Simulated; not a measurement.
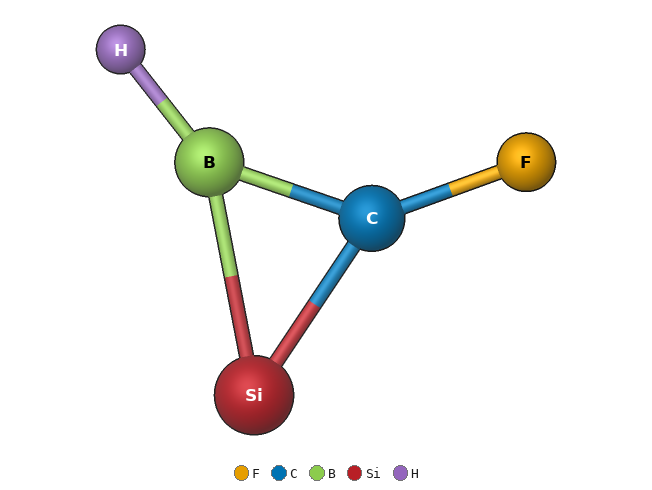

All atoms lie in one plane, which faces the viewer. Charge −1, singlet. The computed structure is the end point of a PBE0-D4/def2-TZVPD optimisation. No frequency run is at hand to confirm it as a minimum.

**List the symmetry elements and name the point group.**

It has 1 mirror plane, so the point group is Cs. The group has 2 operations. The geometry is achiral, and symmetry allows a dipole moment.

The PBE0-D4/def2-TZVPD run behind this (5 atoms in its input) took 22 s on 2 threads of Intel Xeon Platinum 8259CL. The host was shared with other jobs. The program was a development build.
